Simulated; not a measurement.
## Single-point calculation of WO (part 1 of 2)

System: WO (Pm-3m, 2 atoms in the cell).
Method: DFT r2SCAN+U, scalar-relativistic, plane waves, PAW, Ueff = 6.2 eV on W d.

The structure was built on a prototype by a generator; it need not be a known phase. The run did not end well. It belongs to a series of runs on one base structure; here: volume fm: 0.96 V/V0.

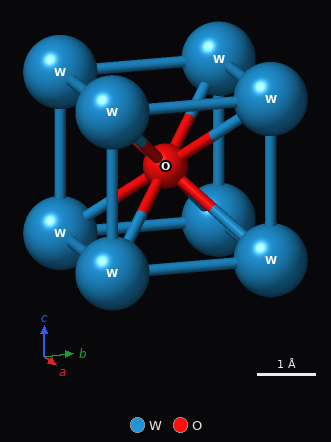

Fig. 1: The structure as given in the input (ball-and-stick view of the cell of the calculation, seen slightly off an axis). An atom can appear more than once, as a periodic image.

## The input
```yaml
crystal:
  lattice:
    - [2.8751705607, 0.0, 0.0]
    - [0.0, 2.8751705607, 0.0]
    - [0.0, 0.0, 2.8751705607]
  atoms:
    - { symbol: W, position: [0.0, 0.0, 0.0], spin: 2.5 }
    - { symbol: O, position: [0.5, 0.5, 0.5] }
basis:
  ecutwfc: 500
kpoints:
  mp_grid: { grid: [14, 14, 14] }
hamiltonian:
  xc: r2scan
  hubbard: { sites: [{ species: W, l: d, u_eff: 6.2 }] }
scf:
  occupations: { method: gaussian, width: 0.1 }
output:
  forces: true
  stress: true
  eigenvalues: true
  populations: true
magnetization:
  spin_polarized: true
```

Run on 1 thread of Oxide Virtual Turin-like (Zen 5), 32 GiB of memory available, shared host.

Run as:
```bash
dft run input.yaml --threads 1 --pin off --max-ram 2560MiB --backend cpu --events-out ev --progress --plain --runs-dir out
```

## Output
```
W: projections on atomic orbitals take those of the free atom [Kr 4d10 4f14] 5s2 5p6 5d4 6s2, of charge +0.00 (hamiltonian.pseudopotentials.projection_atoms); the dataset's partial waves leave at most 6.5e-5 of an orbital's norm unspanned inside its sphere
O: projections on atomic orbitals take those of the free atom [He] 2s2 2p4, of charge +0.00 (hamiltonian.pseudopotentials.projection_atoms); the dataset's partial waves leave at most 1.9e-8 of an orbital's norm unspanned inside its sphere
Engine: dft, x86_64-unknown-linux-gnu
Pseudopotentials: kind: paw
Pseudopotential: W, paw, valence charge 14, recommended cutoff 500 eV (meta_gga), W.paw
Pseudopotential: O, paw, valence charge 6, recommended cutoff 500 eV (meta_gga), O.paw
Functional definition: r2SCAN
  parameter k0 = 0.174
  parameter k1 = 0.065
  parameter a1 = 4.9479
  exchange = r2scan_x(k0 = k0, k1 = k1, a1 = a1)
  correlation = r2scan_c
Crystal: 2 atoms, lattice volume = 23.768 Å³
Basis set: ecut = 500 eV, 619 PW (Γ), exchange–correlation on 96×96×96 points (64 copies of the dense FFT grid, shifted against one another)
Bands: 16, of which v1, the nominal top of the filled ones, is band 10 counted from 1 (9 counted from 0)
Symmetry: 48 space group operations
Space group: Pm-3m (ITA 221), of the structure as read, at distance tolerance 2.9e-5 Å
Magnetic group: BNS 221.92 (UNI 1594), of the structure as read, at distance tolerance 2.9e-5 Å
k-points: 120 of 2744
Non-local potential: W, projectors of the file, l = 0: 3, l = 1: 2, l = 2: 2, l = 3: 1
Non-local potential: O, projectors of the file, l = 0: 2, l = 1: 2, l = 2: 1
PAW form: soft (Blöchl's): semilocal exchange-correlation on the pseudo side does not see the compensation charge
PAW frozen core: W, regenerated for the run's functional (the file was generated under x = pbe(κ = 0.804, μ = 0.2195149727645171), c = pbe(β = 0.06672455060314922))
PAW frozen core: O, regenerated for the run's functional (the file was generated under x = pbe(κ = 0.804, μ = 0.2195149727645171), c = pbe(β = 0.06672455060314922))
PAW one-centre angular grid: W, 590 points (default); XC on 160 Gauss nodes
PAW one-centre angular grid: O, 302 points (default); XC on 160 Gauss nodes
Initial density: superposition of atomic densities (chi_scale 0.1, normalization cell, long waves kept (reshape's long-wave potential 0.00 eV rms))
Starting moments: Σ|m| = 2.5 μB on 1 of 2 sites
Initial wavefunctions: pseudopotential atomic-orbital guess
Functional: x = r2scan, c = r2scan; τ floored in thin density (d = 2e-4 eV/Å³)
iter 1 solved again at ethr=2.72e-3 eV; its pass at ethr=3.10e-3 eV (dr2=5.44e-1 eV) is discarded
```

Timing: the r2SCAN+U single point behind this (2 atoms in its input) was stopped at its time limit after 1.8 min of wall time on one thread of virtual AMD Turin (Zen 5). The machine was shared, so the time is rough. The program was a development build.
